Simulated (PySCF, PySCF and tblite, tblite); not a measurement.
# C6H9BrO2: conformers and averaged spectra, part 2 of 3

PySCF and tblite. Atoms count from 0. The steps go on from the part before.

## Step 4: Shieldings, conformer 1: wB97X-D/6-31G*

What the job is given:

```
{"job": {"xc": "wB97X-D", "basis": "6-31G*", "kind": "nmr", "pop": true}, "charge": 0, "multiplicity": 1}
C     -1.828541     1.555098     0.624193
C     -0.899220     0.440881     0.254618
C      0.055551     0.008439     1.073928
C      0.986133    -1.141461     0.791921
C      2.110121    -0.626283    -0.077910
O      2.045786    -0.449350    -1.265815
O      3.199863    -0.338208     0.636212
C     -1.160049    -0.188910    -1.073546
Br    -2.328929    -1.768165    -0.862526
H     -1.617701     1.929402     1.621976
H     -1.736101     2.376591    -0.086263
H     -2.859372     1.201334     0.593335
H      0.212290     0.513117     2.016086
H      1.404023    -1.520223     1.722707
H      0.465927    -1.943355     0.266576
H      3.899675     0.024393     0.069679
H     -1.703197     0.480652    -1.737277
H     -0.255019    -0.547634    -1.557496
```

Log:

```text
coarse grid: 71024 points
cycle   1  E = -2958.0834102456  dE =  5.355e-01  |g| = 9.693e-01  |ddm| = 3.988e+00
cycle   2  E = -2957.9884129929  dE =  9.500e-02  |g| = 1.273e+00  |ddm| = 1.597e+00
cycle   3  E = -2958.2753780280  dE = -2.870e-01  |g| = 1.511e-01  |ddm| = 9.127e-01
cycle   4  E = -2958.2791784808  dE = -3.800e-03  |g| = 6.890e-02  |ddm| = 1.502e-01
cycle   5  E = -2958.2800843254  dE = -9.058e-04  |g| = 1.160e-02  |ddm| = 5.717e-02
cycle   6  E = -2958.2801238595  dE = -3.953e-05  |g| = 3.514e-03  |ddm| = 1.745e-02
cycle   7  E = -2958.2801285242  dE = -4.665e-06  |g| = 1.003e-03  |ddm| = 6.437e-03
final grid: 151088 points
cycle   8  E = -2958.2796220491  dE = -2.141e-06  |g| = 7.069e-04  |ddm| = 4.739e-03
cycle   9  E = -2958.2796221579  dE = -1.088e-07  |g| = 5.730e-04  |ddm| = 1.302e-03
cycle  10  E = -2958.2796222183  dE = -6.042e-08  |g| = 1.643e-04  |ddm| = 5.293e-04
cycle  11  E = -2958.2796222260  dE = -7.737e-09  |g| = 9.537e-05  |ddm| = 2.305e-04
cycle  12  E = -2958.2796222285  dE = -2.495e-09  |g| = 1.722e-05  |ddm| = 1.528e-04
cycle  13  E = -2958.2796222287  dE = -1.501e-10  |g| = 9.786e-06  |ddm| = 4.391e-05
converged SCF energy = -2958.2796222287

GIAO shielding tensors (ppm)
atom      isotropic    diamagn.    paramagn.     s11        s22        s33       span
  0 C      173.122     250.657     -77.536    153.339    169.896    196.130     42.792
  1 C       59.062     249.227    -190.165    -45.519     56.328    166.377    211.896
  2 C       76.574     256.698    -180.124    -18.767     94.118    154.372    173.139
  3 C      162.311     252.298     -89.987    149.692    154.452    182.788     33.095
  4 C       33.663     249.477    -215.814    -59.145     64.746     95.390    154.535
  5 O      -33.608     403.144    -436.752   -238.272   -148.152    285.601    523.873
  6 O      149.741     391.695    -241.954     18.952    168.965    261.306    242.355
  7 C      157.486     252.788     -95.302    134.436    160.729    177.293     42.857
  8 Br    2367.061    3120.707    -753.646   1700.553   2333.699   3066.931   1366.378
  9 H       30.897      30.191       0.706     26.538     29.887     36.267      9.729
 10 H       30.802      30.543       0.258     27.107     28.940     36.357      9.250
 11 H       30.285      29.510       0.776     25.634     30.879     34.343      8.710
 12 H       26.773      32.401      -5.628     23.518     26.603     30.199      6.681
 13 H       29.689      30.345      -0.656     26.381     28.600     34.087      7.706
 14 H       28.949      31.592      -2.643     24.774     28.998     33.074      8.300
 15 H       26.912      26.871       0.041     21.353     23.994     35.389     14.036
 16 H       29.183      31.308      -2.125     24.124     27.622     35.805     11.681
 17 H       27.185      32.420      -5.235     21.800     25.013     34.742     12.942
```

Wall time 39 s (1 thread of Arm Neoverse V2, shared host); peak memory 1.1 GiB.

Key values: HOMO -8.78 eV, LUMO 1.06 eV; dipole 2.94 D.

Orbitals, density, ELF and potential are computed afterwards from the orbital file.

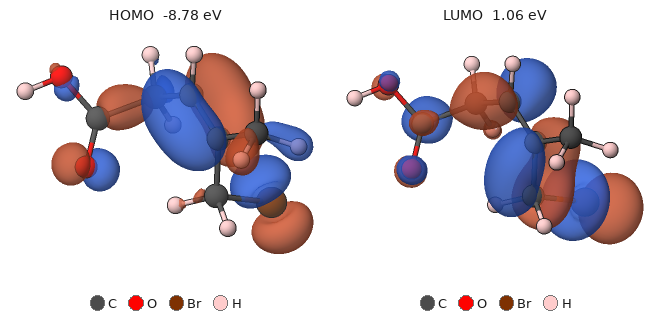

wB97X-D/6-31G* orbitals near the gap, drawn at the value that encloses 70 % of each; the two colours are the two signs.

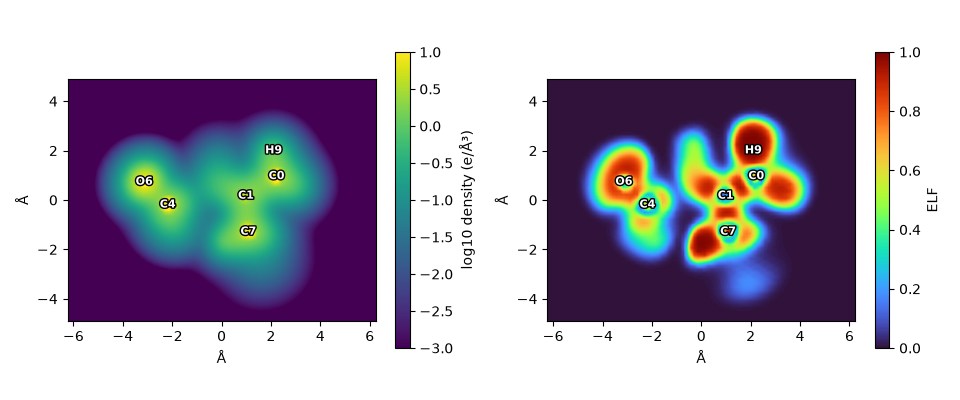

Density (left) and ELF (right) in a plane through or near 6 of the atoms.

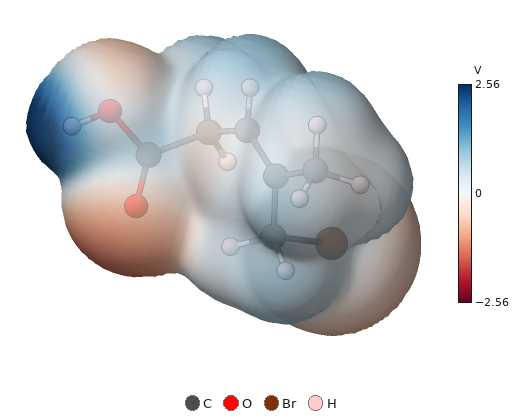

The potential that a unit positive charge feels on the 0.002 e/bohr³ surface, from -1.35 V near O5 to 2.56 V near H15.

## Step 5: Single-point energy, conformer 1: PBE0/def2-SVP

The job, as its differences from that of step 4:

```diff
@@ -1,2 +1,2 @@
-{"job": {"xc": "wB97X-D", "basis": "6-31G*", "kind": "nmr", "pop": true}, "charge": 0, "multiplicity": 1}
+{"job": {"xc": "PBE0", "basis": "def2-SVP", "kind": "sp"}, "charge": 0, "multiplicity": 1}
 C     -1.828541     1.555098     0.624193
```

Log:

```text
coarse grid: 71024 points
cycle   1  E = -2957.1687793375  dE =  1.931e-01  |g| = 9.211e-01  |ddm| = 4.521e+00
cycle   2  E = -2956.8608716625  dE =  3.079e-01  |g| = 1.575e+00  |ddm| = 2.215e+00
cycle   3  E = -2957.3206964664  dE = -4.598e-01  |g| = 2.883e-01  |ddm| = 1.555e+00
cycle   4  E = -2957.3364357470  dE = -1.574e-02  |g| = 7.824e-02  |ddm| = 2.960e-01
cycle   5  E = -2957.3375000231  dE = -1.064e-03  |g| = 2.155e-02  |ddm| = 7.418e-02
cycle   6  E = -2957.3376065016  dE = -1.065e-04  |g| = 5.589e-03  |ddm| = 2.687e-02
cycle   7  E = -2957.3376131383  dE = -6.637e-06  |g| = 2.545e-03  |ddm| = 8.804e-03
final grid: 151088 points
cycle   8  E = -2957.3376595954  dE =  3.209e-06  |g| = 4.453e-03  |ddm| = 7.718e-03
cycle   9  E = -2957.3376484260  dE =  1.117e-05  |g| = 8.080e-03  |ddm| = 1.237e-02
cycle  10  E = -2957.3376644397  dE = -1.601e-05  |g| = 2.759e-04  |ddm| = 7.946e-03
cycle  11  E = -2957.3376644556  dE = -1.594e-08  |g| = 4.006e-05  |ddm| = 3.006e-04
cycle  12  E = -2957.3376644560  dE = -3.474e-10  |g| = 9.133e-06  |ddm| = 4.928e-05
converged SCF energy = -2957.3376644560
```

It took 13 s on 1 thread of Arm Neoverse V2, shared host; peak memory 1 GiB.

This run: HOMO -7.08 eV, LUMO -0.82 eV; dipole 2.67 D.

## Step 6: Shieldings, conformer 2: wB97X-D/6-31G*

What the job is given:

```
{"job": {"xc": "wB97X-D", "basis": "6-31G*", "kind": "nmr", "pop": false}, "charge": 0, "multiplicity": 1}
C     -2.377214    -0.975591    -0.048809
C     -1.159182    -0.108876    -0.138126
C      0.059503    -0.549696     0.159922
C      1.301127     0.282617     0.150947
C      2.533055    -0.530130     0.468378
O      2.562450    -1.695070     0.753638
O      3.637769     0.224384     0.393565
C     -1.408626     1.305268    -0.543369
Br    -1.379251     2.512506     1.025504
H     -2.874386    -1.036182    -1.017048
H     -2.115522    -1.978776     0.273975
H     -3.084894    -0.552539     0.664588
H      0.205287    -1.578737     0.455465
H      1.464581     0.769389    -0.815716
H      1.238507     1.085665     0.894462
H      4.424224    -0.300443     0.610360
H     -0.641836     1.695340    -1.210791
H     -2.394354     1.437190    -0.984630
```

Log:

```text
coarse grid: 71024 points
cycle   1  E = -2958.0799046179  dE =  5.336e-01  |g| = 9.745e-01  |ddm| = 4.009e+00
cycle   2  E = -2957.9850712911  dE =  9.483e-02  |g| = 1.277e+00  |ddm| = 1.761e+00
cycle   3  E = -2958.2755775301  dE = -2.905e-01  |g| = 1.508e-01  |ddm| = 1.025e+00
cycle   4  E = -2958.2793462661  dE = -3.769e-03  |g| = 6.826e-02  |ddm| = 1.527e-01
cycle   5  E = -2958.2802199107  dE = -8.736e-04  |g| = 1.137e-02  |ddm| = 5.712e-02
cycle   6  E = -2958.2802567412  dE = -3.683e-05  |g| = 3.539e-03  |ddm| = 1.772e-02
cycle   7  E = -2958.2802610594  dE = -4.318e-06  |g| = 1.168e-03  |ddm| = 6.569e-03
final grid: 151088 points
cycle   8  E = -2958.2799501607  dE = -2.211e-06  |g| = 1.055e-03  |ddm| = 4.855e-03
cycle   9  E = -2958.2799501926  dE = -3.187e-08  |g| = 1.111e-03  |ddm| = 2.079e-03
cycle  10  E = -2958.2799504873  dE = -2.947e-07  |g| = 1.460e-04  |ddm| = 1.043e-03
cycle  11  E = -2958.2799504941  dE = -6.770e-09  |g| = 8.185e-05  |ddm| = 2.241e-04
cycle  12  E = -2958.2799504960  dE = -1.839e-09  |g| = 2.904e-05  |ddm| = 1.482e-04
cycle  13  E = -2958.2799504962  dE = -2.265e-10  |g| = 1.149e-05  |ddm| = 3.654e-05
converged SCF energy = -2958.2799504962

GIAO shielding tensors (ppm)
atom      isotropic    diamagn.    paramagn.     s11        s22        s33       span
  0 C      172.971     250.567     -77.596    152.638    169.957    196.319     43.681
  1 C       66.622     250.449    -183.827    -34.242     66.722    167.385    201.627
  2 C       71.699     256.261    -184.562    -25.637     86.320    154.414    180.051
  3 C      165.657     253.722     -88.066    153.735    156.213    187.022     33.287
  4 C       35.237     248.136    -212.899    -57.742     70.765     92.689    150.431
  5 O      -49.654     402.992    -452.646   -296.308   -164.215    311.562    607.870
  6 O      156.823     388.203    -231.381     18.226    180.087    272.154    253.927
  7 C      155.860     250.927     -95.066    132.059    161.780    173.742     41.683
  8 Br    2354.278    3121.065    -766.787   1684.110   2320.497   3058.227   1374.118
  9 H       30.822      30.131       0.691     26.926     29.064     36.474      9.548
 10 H       30.725      30.451       0.274     26.134     29.900     36.140     10.005
 11 H       30.332      29.809       0.523     25.894     30.428     34.674      8.779
 12 H       26.052      33.523      -7.471     22.276     25.010     30.870      8.593
 13 H       29.615      32.058      -2.442     24.808     30.904     33.134      8.326
 14 H       29.055      30.996      -1.941     22.798     30.565     33.802     11.004
 15 H       26.761      24.746       2.015     21.223     23.523     35.536     14.313
 16 H       28.625      31.696      -3.071     24.851     26.708     34.316      9.465
 17 H       29.000      30.266      -1.266     23.415     27.840     35.745     12.330
```

Run time: 29 s. Hardware: 1 thread of Arm Neoverse V2, shared host; peak memory 1 GiB.

This run: HOMO -8.82 eV, LUMO 1.12 eV; dipole 1.79 D.

## Step 7: Single-point energy, conformer 2: PBE0/def2-SVP

The job, as its differences from that of step 6:

```diff
@@ -1,2 +1,2 @@
-{"job": {"xc": "wB97X-D", "basis": "6-31G*", "kind": "nmr", "pop": false}, "charge": 0, "multiplicity": 1}
+{"job": {"xc": "PBE0", "basis": "def2-SVP", "kind": "sp"}, "charge": 0, "multiplicity": 1}
 C     -2.377214    -0.975591    -0.048809
```

Log:

```text
coarse grid: 71024 points
cycle   1  E = -2957.1658544505  dE =  1.934e-01  |g| = 9.270e-01  |ddm| = 4.570e+00
cycle   2  E = -2956.8564625259  dE =  3.094e-01  |g| = 1.579e+00  |ddm| = 2.717e+00
cycle   3  E = -2957.3221388253  dE = -4.657e-01  |g| = 2.821e-01  |ddm| = 1.903e+00
cycle   4  E = -2957.3370769723  dE = -1.494e-02  |g| = 7.693e-02  |ddm| = 3.220e-01
cycle   5  E = -2957.3380815838  dE = -1.005e-03  |g| = 1.986e-02  |ddm| = 7.158e-02
cycle   6  E = -2957.3381730912  dE = -9.151e-05  |g| = 4.298e-03  |ddm| = 2.489e-02
cycle   7  E = -2957.3381774431  dE = -4.352e-06  |g| = 1.203e-03  |ddm| = 6.874e-03
final grid: 151088 points
cycle   8  E = -2957.3382265261  dE =  3.173e-07  |g| = 1.799e-03  |ddm| = 5.158e-03
cycle   9  E = -2957.3382252421  dE =  1.284e-06  |g| = 3.053e-03  |ddm| = 5.326e-03
cycle  10  E = -2957.3382272304  dE = -1.988e-06  |g| = 3.924e-04  |ddm| = 3.326e-03
cycle  11  E = -2957.3382272622  dE = -3.178e-08  |g| = 4.672e-05  |ddm| = 4.142e-04
cycle  12  E = -2957.3382272627  dE = -4.788e-10  |g| = 8.468e-06  |ddm| = 5.458e-05
converged SCF energy = -2957.3382272627
```

Run time: 12 s. Hardware: 1 thread of Arm Neoverse V2, shared host; peak memory 0.88 GiB.

In short: HOMO -7.12 eV, LUMO -0.73 eV; dipole 1.64 D.

## Step 8: Shieldings, conformer 3: wB97X-D/6-31G*

What the job is given:

```
{"job": {"xc": "wB97X-D", "basis": "6-31G*", "kind": "nmr", "pop": false}, "charge": 0, "multiplicity": 1}
C     -1.855552     1.389612    -0.628295
C     -0.906960     0.344293    -0.127514
C     -0.182256     0.512568     0.975567
C      0.807516    -0.470455     1.537127
C      1.885092    -0.825146     0.529800
O      2.155296    -1.941385     0.178059
O      2.510006     0.258797     0.073398
C     -0.811019    -0.870444    -0.986939
Br     0.339203    -0.500278    -2.547326
H     -1.582948     1.682685    -1.642312
H     -2.872021     0.996640    -0.656510
H     -1.838588     2.271472     0.005239
H     -0.298810     1.430812     1.532394
H      1.301262    -0.029465     2.403738
H      0.317558    -1.396062     1.849798
H      3.158572     0.021392    -0.608662
H     -0.358384    -1.724306    -0.489060
H     -1.776727    -1.144413    -1.410159
```

Log:

```text
coarse grid: 71024 points
cycle   1  E = -2958.0757503383  dE =  5.547e-01  |g| = 9.769e-01  |ddm| = 4.001e+00
cycle   2  E = -2957.9778101380  dE =  9.794e-02  |g| = 1.287e+00  |ddm| = 1.655e+00
cycle   3  E = -2958.2722421041  dE = -2.944e-01  |g| = 1.508e-01  |ddm| = 9.472e-01
cycle   4  E = -2958.2760133018  dE = -3.771e-03  |g| = 7.027e-02  |ddm| = 1.557e-01
cycle   5  E = -2958.2769416491  dE = -9.283e-04  |g| = 1.256e-02  |ddm| = 5.848e-02
cycle   6  E = -2958.2769849189  dE = -4.327e-05  |g| = 3.719e-03  |ddm| = 1.763e-02
cycle   7  E = -2958.2769897428  dE = -4.824e-06  |g| = 1.054e-03  |ddm| = 6.922e-03
final grid: 151088 points
cycle   8  E = -2958.2761881357  dE = -1.927e-06  |g| = 8.518e-04  |ddm| = 4.674e-03
cycle   9  E = -2958.2761881957  dE = -5.996e-08  |g| = 8.290e-04  |ddm| = 1.483e-03
cycle  10  E = -2958.2761883423  dE = -1.467e-07  |g| = 1.266e-04  |ddm| = 6.865e-04
cycle  11  E = -2958.2761883482  dE = -5.911e-09  |g| = 7.119e-05  |ddm| = 2.178e-04
cycle  12  E = -2958.2761883496  dE = -1.383e-09  |g| = 2.378e-05  |ddm| = 1.167e-04
cycle  13  E = -2958.2761883498  dE = -1.828e-10  |g| = 1.154e-05  |ddm| = 3.554e-05
converged SCF energy = -2958.2761883498

GIAO shielding tensors (ppm)
atom      isotropic    diamagn.    paramagn.     s11        s22        s33       span
  0 C      173.507     250.694     -77.187    153.702    170.183    196.637     42.935
  1 C       62.625     249.970    -187.345    -40.169     62.559    165.485    205.654
  2 C       76.765     255.930    -179.164    -15.757     89.580    156.473    172.229
  3 C      161.603     250.789     -89.186    142.978    159.401    182.429     39.451
  4 C       35.293     246.154    -210.861    -60.444     66.804     99.519    159.963
  5 O      -66.623     399.392    -466.015   -302.158   -175.152    277.441    579.598
  6 O      149.395     395.875    -246.480      9.816    186.699    251.670    241.855
  7 C      156.378     252.218     -95.840    132.535    160.700    175.899     43.364
  8 Br    2356.875    3122.217    -765.342   1801.425   2228.694   3040.505   1239.080
  9 H       30.126      30.189      -0.064     25.179     31.718     33.480      8.301
 10 H       30.941      29.896       1.044     27.006     28.952     36.864      9.857
 11 H       30.887      30.236       0.651     26.566     29.832     36.262      9.697
 12 H       26.833      31.954      -5.121     23.606     26.842     30.050      6.444
 13 H       29.596      29.010       0.586     26.585     28.080     34.123      7.538
 14 H       29.465      30.985      -1.520     27.025     27.714     33.655      6.630
 15 H       26.610      28.283      -1.673     20.135     25.943     33.752     13.617
 16 H       28.130      33.017      -4.887     25.118     25.541     33.731      8.613
 17 H       28.988      30.924      -1.936     24.067     26.905     35.992     11.925
```

It took 30 s on 1 thread of Arm Neoverse V2, shared host; peak memory 1 GiB.

Key values: HOMO -8.88 eV, LUMO 1.11 eV; dipole 2.66 D.

## Step 9: Single-point energy, conformer 3: PBE0/def2-SVP

The job, as its differences from that of step 8:

```diff
@@ -1,2 +1,2 @@
-{"job": {"xc": "wB97X-D", "basis": "6-31G*", "kind": "nmr", "pop": false}, "charge": 0, "multiplicity": 1}
+{"job": {"xc": "PBE0", "basis": "def2-SVP", "kind": "sp"}, "charge": 0, "multiplicity": 1}
 C     -1.855552     1.389612    -0.628295
```

Log:

```text
coarse grid: 71024 points
cycle   1  E = -2957.1627656589  dE =  2.085e-01  |g| = 9.273e-01  |ddm| = 4.535e+00
cycle   2  E = -2956.8562833171  dE =  3.065e-01  |g| = 1.577e+00  |ddm| = 2.445e+00
cycle   3  E = -2957.3183690564  dE = -4.621e-01  |g| = 2.836e-01  |ddm| = 1.733e+00
cycle   4  E = -2957.3336465871  dE = -1.528e-02  |g| = 7.990e-02  |ddm| = 3.173e-01
cycle   5  E = -2957.3347461911  dE = -1.100e-03  |g| = 2.257e-02  |ddm| = 7.948e-02
cycle   6  E = -2957.3348613219  dE = -1.151e-04  |g| = 5.718e-03  |ddm| = 2.771e-02
cycle   7  E = -2957.3348678181  dE = -6.496e-06  |g| = 2.716e-03  |ddm| = 8.691e-03
final grid: 151088 points
cycle   8  E = -2957.3349350657  dE =  3.780e-06  |g| = 4.783e-03  |ddm| = 8.346e-03
cycle   9  E = -2957.3349217349  dE =  1.333e-05  |g| = 8.744e-03  |ddm| = 1.333e-02
cycle  10  E = -2957.3349407468  dE = -1.901e-05  |g| = 2.887e-04  |ddm| = 8.623e-03
cycle  11  E = -2957.3349407645  dE = -1.770e-08  |g| = 5.057e-05  |ddm| = 3.034e-04
cycle  12  E = -2957.3349407650  dE = -4.979e-10  |g| = 1.166e-05  |ddm| = 5.776e-05
converged SCF energy = -2957.3349407650
```

Run time: 13 s. Hardware: 1 thread of Arm Neoverse V2, shared host; peak memory 0.9 GiB.

This run: HOMO -7.19 eV, LUMO -0.76 eV; dipole 2.40 D.

## Step 10: Couplings, conformer 1: B3LYP/6-31G*+pcJ-1

What the job is given:

```
{"job": {"xc": "B3LYP", "basis": {"default": "6-31G*", "H": "pcJ-1"}, "nuclei": ["H", "F", "P", "Si", "B"], "kind": "j"}, "charge": 0, "multiplicity": 1}
C     -1.828541     1.555098     0.624193
C     -0.899220     0.440881     0.254618
C      0.055551     0.008439     1.073928
C      0.986133    -1.141461     0.791921
C      2.110121    -0.626283    -0.077910
O      2.045786    -0.449350    -1.265815
O      3.199863    -0.338208     0.636212
C     -1.160049    -0.188910    -1.073546
Br    -2.328929    -1.768165    -0.862526
H     -1.617701     1.929402     1.621976
H     -1.736101     2.376591    -0.086263
H     -2.859372     1.201334     0.593335
H      0.212290     0.513117     2.016086
H      1.404023    -1.520223     1.722707
H      0.465927    -1.943355     0.266576
H      3.899675     0.024393     0.069679
H     -1.703197     0.480652    -1.737277
H     -0.255019    -0.547634    -1.557496
```

Log:

```text
coarse grid: 71024 points
cycle   1  E = -2958.1914350895  dE =  2.393e-01  |g| = 1.003e+00  |ddm| = 3.871e+00
cycle   2  E = -2957.7732701850  dE =  4.182e-01  |g| = 1.779e+00  |ddm| = 2.079e+00
cycle   3  E = -2958.3635127392  dE = -5.902e-01  |g| = 3.664e-01  |ddm| = 1.524e+00
cycle   4  E = -2958.3894419986  dE = -2.593e-02  |g| = 9.368e-02  |ddm| = 3.330e-01
cycle   5  E = -2958.3908968287  dE = -1.455e-03  |g| = 2.977e-02  |ddm| = 8.219e-02
cycle   6  E = -2958.3910998269  dE = -2.030e-04  |g| = 7.441e-03  |ddm| = 3.179e-02
cycle   7  E = -2958.3911113122  dE = -1.149e-05  |g| = 3.417e-03  |ddm| = 1.022e-02
cycle   8  E = -2958.3911140868  dE = -2.775e-06  |g| = 7.117e-04  |ddm| = 3.394e-03
final grid: 151088 points
cycle   9  E = -2958.3911353248  dE =  2.323e-07  |g| = 1.414e-03  |ddm| = 3.072e-03
cycle  10  E = -2958.3911336960  dE =  1.629e-06  |g| = 3.035e-03  |ddm| = 3.727e-03
cycle  11  E = -2958.3911357893  dE = -2.093e-06  |g| = 2.049e-04  |ddm| = 2.491e-03
cycle  12  E = -2958.3911357986  dE = -9.236e-09  |g| = 3.817e-05  |ddm| = 2.019e-04
cycle  13  E = -2958.3911357988  dE = -2.738e-10  |g| = 1.131e-05  |ddm| = 3.919e-05
converged SCF energy = -2958.3911357988

Indirect spin-spin couplings (Hz)
  i      j    bonds     total        FC       PSO       DSO        SD
  9 H   10 H    2    -13.550   -13.189     2.081    -2.441         -
  9 H   11 H    2    -13.891   -13.621     2.044    -2.314         -
  9 H   12 H    4      0.307    -0.399    -1.372     2.079         -
  9 H   14 H    5     -0.180     0.041     0.635    -0.855         -
  9 H   15 H    7     -0.178     0.005     0.444    -0.627         -
  9 H   16 H    4      0.479     0.699     1.069    -1.288         -
  9 H   17 H    4      2.013     2.370     1.098    -1.456         -
 10 H   11 H    2    -18.770   -18.639     2.075    -2.206         -
 10 H   12 H    4     -3.075    -2.841     0.613    -0.847         -
 10 H   13 H    5      0.408     0.722     0.776    -1.090         -
 10 H   14 H    5      2.307     2.581     0.711    -0.985         -
 10 H   16 H    4      0.378    -0.477    -0.984     1.838         -
 10 H   17 H    4     -0.968    -0.935     0.534    -0.566         -
 11 H   12 H    4     -2.919    -2.708     0.682    -0.893         -
 11 H   13 H    5      1.170     1.423     0.628    -0.880         -
 11 H   14 H    5      1.860     2.080     0.396    -0.616         -
 11 H   15 H    7     -0.162     0.120     0.649    -0.931         -
 11 H   16 H    4      0.231    -0.447    -0.482     1.160         -
 11 H   17 H    4     -0.968    -0.595     1.028    -1.401         -
 12 H   13 H    3      9.857     9.449    -0.186     0.594         -
 12 H   14 H    3      7.994     8.510     1.524    -2.041         -
 12 H   15 H    5     -0.302     0.067     0.895    -1.263         -
 12 H   16 H    4      0.801     1.232     1.114    -1.545         -
 12 H   17 H    4     -1.526    -1.158     0.959    -1.327         -
 13 H   14 H    2    -11.522   -11.532     1.652    -1.643         -
 13 H   15 H    4      0.365     1.207     1.853    -2.695         -
 13 H   16 H    5     -0.167     0.295     1.037    -1.498         -
 14 H   15 H    4      1.853     2.527     1.618    -2.292         -
 14 H   17 H    5      2.128     0.779    -1.786     3.135         -
 15 H   16 H    7     -0.187     0.010     0.567    -0.764         -
 16 H   17 H    2    -10.190   -10.772     1.602    -1.021         -
```

Run time: 49 s. Hardware: 1 thread of Arm Neoverse V2, shared host; peak memory 1.2 GiB.

Key values: HOMO -6.75 eV, LUMO -0.96 eV; dipole 2.88 D.

[end of part 2 of 3]
